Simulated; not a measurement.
# Be2Ge (model cell, started as cuprite): a soft mode frozen in, part 2 of 3

Aim: this structure of Be2Ge (model cell, started as cuprite) is to be tested for unstable modes, and one is followed downhill.

DFT LDA, scalar-relativistic, plane waves, PAW.

So far, highest frequency on the path or at a solved wavevector (cm⁻¹): step 2 (response at finite wavevector) 755. Also lowest frequency on the path (cm⁻¹): step 2 -95.1.

The structure was built from a prototype and need not be the compound's stable phase.

## 3. The mode frozen in, largest atomic shift 0 Å

The mode followed lies at q = (0, -0.5, -0.5) with frequency 70.3i cm⁻¹ and is 2-fold degenerate, one of the unstable modes though not the softest. At small amplitude the distorted cell has space group no. 18 by a symmetry search on the positions. The undistorted cell that holds it gives the zero of energy on the same k mesh.

System of this step: Be2Ge (model cell, started as cuprite). It takes space group Pn-3m (No. 224, cubic). Conventional cell: a = 4.900 Å, b = 4.900 Å, c = 4.900 Å, α = 90.00°, β = 90.00°, γ = 90.00°. Ge has 4 Be at 2.12 Å nearest. Nearest to Be lie 2 Ge at 2.12 Å. Farther neighbours are not listed.

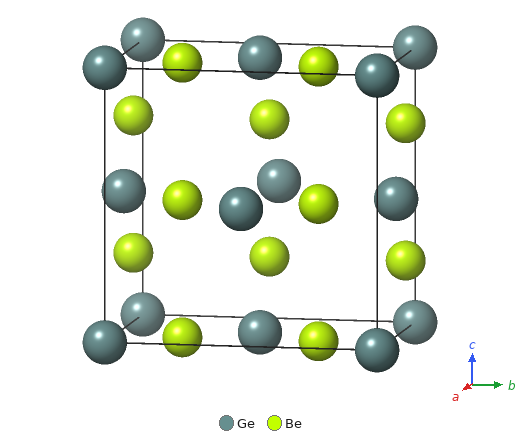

The cell of this step (germanium teal, beryllium green). Some periodic images of atoms are drawn too.

input.yaml

```yaml
crystal:
  lattice:
    - [-4.8996017328, 0.0, 0.0]
    - [0.0, -4.8996017328, -4.8996017328]
    - [0.0, -4.8996017328, 4.8996017328]
  atoms:
    - { symbol: Ge, position: [1.0, 0.5, 0.5] }
    - { symbol: Ge, position: [1.0, 1.0, 0.0] }
    - { symbol: Ge, position: [0.5, 0.0, 0.5] }
    - { symbol: Ge, position: [0.5, 0.5, 0.0] }
    - { symbol: Be, position: [0.75, 0.25, 0.5] }
    - { symbol: Be, position: [0.75, 0.75, 0.0] }
    - { symbol: Be, position: [0.25, 0.0, 0.25] }
    - { symbol: Be, position: [0.25, 0.5, 0.75] }
    - { symbol: Be, position: [0.25, 0.0, 0.75] }
    - { symbol: Be, position: [0.25, 0.5, 0.25] }
    - { symbol: Be, position: [0.75, 0.75, 0.5] }
    - { symbol: Be, position: [0.75, 0.25, 0.0] }
kpoints:
  mp_grid: { grid: [6, 6, 6] }
hamiltonian:
  xc: lda
scf:
  occupations: { method: gaussian, width: 0.02 }
output:
  forces: true
  stress: true
  eigenvalues: true
```

Started as:

```console
$ dft run input.yaml --threads 8 --pin off --max-ram 14336MiB --backend cpu --events-out ev --progress --plain --runs-dir out
```

Numbers of over 12 decimals in the logs are rounded to 6 here.

The log of the run:

```text
[...]
Crystal: 12 atoms, lattice volume = 235.241 Å³
Basis set: ecut = 420 eV, 4621 PW (Γ)
Bands: 48, of which v1, the nominal top of the filled ones, is band 36 counted from 1 (35 counted from 0)
Symmetry: 32 space group operations
[...]
k-points: 40 of 216
[...]
k-point 0: bands = [... 32 lower, 2.6944, 2.8414, 2.8414, 2.8414, 3.2780, 3.2780, 4.4691, 4.4691, ... 5 higher]
  k-point 1: bands = [... 32 lower, 2.4923, 2.7080, 2.8022, 2.8358, 3.4800, 3.6849, 4.5740, 4.7597, ... 5 higher]
  k-point 2: bands = [... 32 lower, 2.4565, 2.6989, 2.7429, 2.8173, 4.0111, 4.5564, 4.8981, 5.0741, ... 5 higher]
  k-point 39: bands = [... 32 lower, 2.6944, 2.6944, 2.6944, 2.6944, 4.4691, 4.4691, 4.4691, 4.4691, ... 5 higher]
[key lines of the parts left out:]
SCF converged after 7 iterations
Free energy (F): -17557.285597 eV
Fermi energy:    3.059857 eV
P = ⅓ Tr σ = -0.0037 GPa (-0.037 kbar)
```

Run time: 3.3 s. Hardware: 8 threads of Arm Neoverse V2, shared host; peak memory 1 GiB.

Numbers from this step:

| Quantity | Value |
| --- | --- |
| pressure | -0.003724 GPa |
| gap on the k-mesh | 0.4366 eV |
| energy from the undistorted cell | 0 meV/atom |

At this level the gap is 0.44 eV on the k-mesh of the self-consistent run, which can miss the band edges.

## 4. The mode frozen in, largest atomic shift 0.6 Å

The atoms are moved along the unstable eigenvector, the largest shift by 0.6 Å, with the cell fixed.

input.yaml

```yaml
crystal:
  lattice:
    - [-4.8996017328, 0.0, 0.0]
    - [0.0, -4.8996017328, -4.8996017328]
    - [0.0, -4.8996017328, 4.8996017328]
  atoms:
    - { symbol: Ge, position: [1.0, 0.5006138793, 0.50204899] }
    - { symbol: Ge, position: [1.0, 0.9993861207, -0.00204899] }
    - { symbol: Ge, position: [0.5, 0.0006138793, 0.49795101] }
    - { symbol: Ge, position: [0.5, 0.4993861207, 0.00204899] }
    - { symbol: Be, position: [0.7802863951, 0.2353575458, 0.5] }
    - { symbol: Be, position: [0.7197136049, 0.7646424542, 0.0] }
    - { symbol: Be, position: [0.1489108725, 0.0, 0.2988731959] }
    - { symbol: Be, position: [0.3510891275, 0.5, 0.7011268041] }
    - { symbol: Be, position: [0.3510891275, 0.0, 0.7988731959] }
    - { symbol: Be, position: [0.1489108725, 0.5, 0.2011268041] }
    - { symbol: Be, position: [0.7197136049, 0.7353575458, 0.5] }
    - { symbol: Be, position: [0.7802863951, 0.2646424542, 0.0] }
kpoints:
  mp_grid: { grid: [6, 6, 6] }
hamiltonian:
  xc: lda
scf:
  occupations: { method: gaussian, width: 0.02 }
output:
  forces: true
  stress: true
  eigenvalues: true
```

The log of the run:

```text
[...]
Crystal: 12 atoms, lattice volume = 235.241 Å³
Basis set: ecut = 420 eV, 4621 PW (Γ)
Bands: 48, of which v1, the nominal top of the filled ones, is band 36 counted from 1 (35 counted from 0)
Symmetry: 4 space group operations
[...]
k-points: 64 of 216 (time reversal used)
[...]
k-point 0: bands = [... 32 lower, 2.9010, 2.9908, 3.1727, 3.1831, 3.4264, 3.4550, 3.6753, 4.3490, ... 5 higher]
  k-point 1: bands = [... 32 lower, 2.7031, 2.8950, 2.9670, 3.0515, 3.2919, 3.7047, 4.1536, 4.4523, ... 5 higher]
  k-point 2: bands = [... 32 lower, 2.4533, 2.7314, 2.7604, 2.9142, 3.7208, 4.4513, 4.5328, 4.7194, ... 5 higher]
  k-point 63: bands = [... 32 lower, 2.7205, 2.7205, 2.7616, 2.7616, 4.4400, 4.4400, 4.5229, 4.5229, ... 5 higher]
[key lines of the parts left out:]
SCF converged after 7 iterations
Free energy (F): -17557.380381 eV
Fermi energy:    3.298047 eV
P = ⅓ Tr σ = -3.1226 GPa (-31.226 kbar)
```

Elapsed: 7 s, on 8 threads; peak memory 0.95 GiB.

Numbers from this step:

```
pressure                         : -3.123 GPa
gap on the k-mesh                : 0 eV
energy from the undistorted cell : -7.884 meV/atom
```

The energy, extrapolated to zero smearing, is -7.88 meV/atom against the undistorted cell.

The run ends at a pressure of -3.12 GPa, with forces up to 0.43 eV/Å.

## 5. Energy along the mode, all amplitudes (two of the runs are shown above)

An imaginary frequency means negative curvature, so the energy should fall and then rise again as anharmonic terms take over.

Numbers from this step:

| Property | Result |
| --- | --- |
| depth at the lowest point sampled | 7.884 meV/atom |
| largest atomic shift at that point | 0.6 Å |

The energy from the parent by largest atomic shift:

| largest atomic shift (Å) | energy from the parent (meV/atom) |
| --- | --- |
| 0.000 | 0 |
| 0.040 | -0.047 |
| 0.080 | -0.188 |
| 0.140 | -0.564 |
| 0.220 | -1.34 |
| 0.320 | -2.66 |
| 0.450 | -4.78 |
| 0.600 | -7.88 |

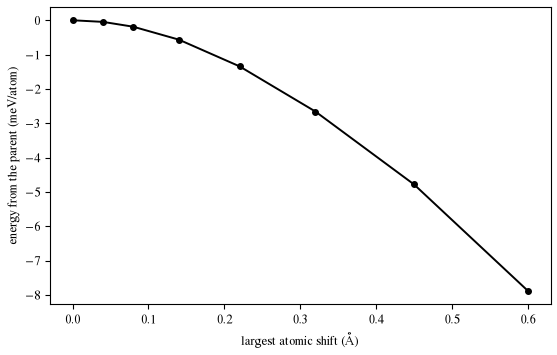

Energy from the parent, plotted against largest atomic shift.

Displacement at unit largest shift by atom:

```csv
atom,x (Å),y (Å),z (Å),size
Ge1,0.000,-0.022,0.012,0.025
Ge2,0.000,0.022,-0.012,0.025
Ge3,0.000,0.012,-0.022,0.025
Ge4,0.000,-0.012,0.022,0.025
Be5,-0.247,0.120,0.120,0.300
Be6,0.247,-0.120,-0.120,0.300
Be7,0.825,-0.399,0.399,1.000
Be8,-0.825,0.399,-0.399,1.000
Be9,-0.825,-0.399,0.399,1.000
Be10,0.825,0.399,-0.399,1.000
Be11,0.247,0.120,0.120,0.300
Be12,-0.247,-0.120,-0.120,0.300
```

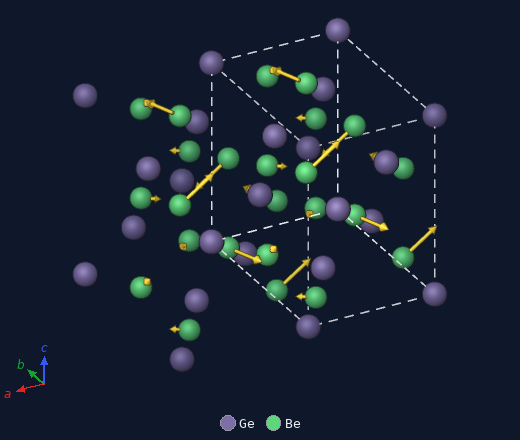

Displacement at unit largest shift as arrows, the longest 1.000 Å. 2×1×1 cells are drawn. Some periodic images of atoms are drawn too.

The lowest of the steps tried is the last one, at 0.6 Å, 7.88 meV/atom below the parent; the bottom of the well need not coincide with a step.

[end of part 2 of 3]

[Logs are printed without paths, hosts, clocks, repeated set-up lines and the standing remarks that a program may print on its own settings, such as how far it seeks lower states.]

[Hosts, paths, dates, database ids (printed as entryN), source tags and the programs' standing remarks are cut or masked in the printed files.]
